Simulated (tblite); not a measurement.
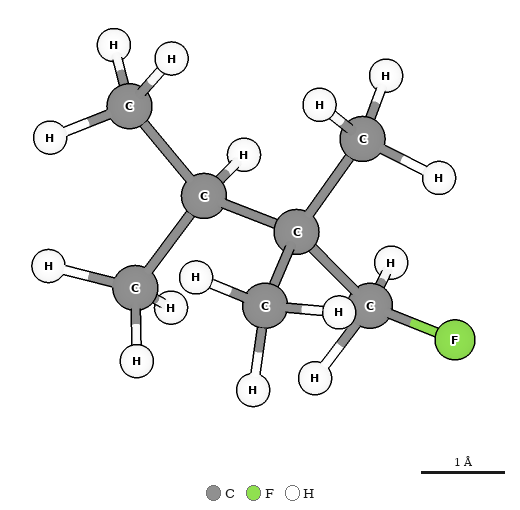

C7H15F, before the relaxation. A ball-and-stick model, seen from a free direction.

Level of theory: GFN2-xTB geometry optimisation, gas phase in tblite 0.8.0.

```xyz
23

C     1.5174    1.2767    0.3679
C     0.9380   -0.0270   -0.1289
C     1.5974   -1.2075    0.5822
C    -0.5460   -0.0728   -0.2093
C    -1.1064   -1.3903   -0.6798
C    -1.2838    0.2498    1.0737
C    -0.9591    1.0576   -1.1524
F    -2.3158    1.0331   -1.2341
H     0.8044    1.7894    1.0373
H     2.4478    1.1559    0.9322
H     1.7407    1.9028   -0.5333
H     1.2944   -0.1219   -1.1869
H     2.4697   -1.5188   -0.0210
H     0.9376   -2.1017    0.5977
H     1.9419   -0.9657    1.5904
H    -2.1734   -1.1882   -0.9291
H    -0.6049   -1.7787   -1.5763
H    -1.1274   -2.1130    0.1481
H    -1.2717    1.3563    1.1828
H    -2.3489   -0.0054    0.9001
H    -0.9443   -0.2793    1.9680
H    -0.4118    0.9665   -2.0794
H    -0.6005    2.0092   -0.6396
```

> Where does the relaxation end?

Over 76 geometry steps the energy falls by 78.3 kJ/mol. The atom that moves furthest after the best rigid fit is H13 (0.79 Å). Largest moves by element: H 0.79 Å, C 0.19 Å, F 0.18 Å. Some distances before and after: C2–C4 1.487 → 1.552 Å, C7–H23 1.139 → 1.093 Å, C1–H11 1.120 → 1.086 Å, C2–H12 1.120 → 1.097 Å. Among the angles between lasting bonds that change: F8–C7–H22 116.9° → 106.4°, C4–C7–H23 104.8° → 111.8°, F8–C7–H23 110.9° → 105.7°. Among other motions, groups turn about C1–C2 by about 35°, C2–C3 by about 35°.

The structure at the end:

```xyz
23

C     1.6025    1.2619    0.2497
C     0.9658   -0.0652   -0.1691
C     1.5023   -1.1693    0.7434
C    -0.5846   -0.0323   -0.2161
C    -1.1210   -1.3650   -0.7564
C    -1.2241    0.2437    1.1469
C    -1.0207    1.0756   -1.1890
F    -2.3802    1.0467   -1.3967
H     1.2934    1.5456    1.2520
H     2.6851    1.1550    0.2537
H     1.3525    2.0657   -0.4364
H     1.3041   -0.2842   -1.1896
H     2.5885   -1.1916    0.6869
H     1.1334   -2.1471    0.4496
H     1.2254   -0.9844    1.7776
H    -2.1780   -1.2693   -0.9927
H    -0.5926   -1.6567   -1.6616
H    -1.0148   -2.1551   -0.0193
H    -0.8762    1.1849    1.5646
H    -2.3039    0.3030    1.0307
H    -1.0028   -0.5553    1.8483
H    -0.5553    0.9491   -2.1722
H    -0.8035    2.0713   -0.7940
```

After the run, drawn alike:

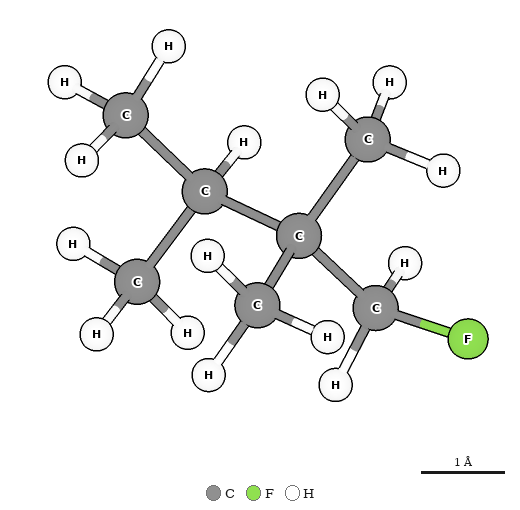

The GFN2-xTB geometry optimisation behind this (23 atoms in its input) needed 0.55 s of wall time on one thread of Arm Neoverse V1, with a peak memory of 0.18 GiB. The host was shared with other jobs, which can slow a run.
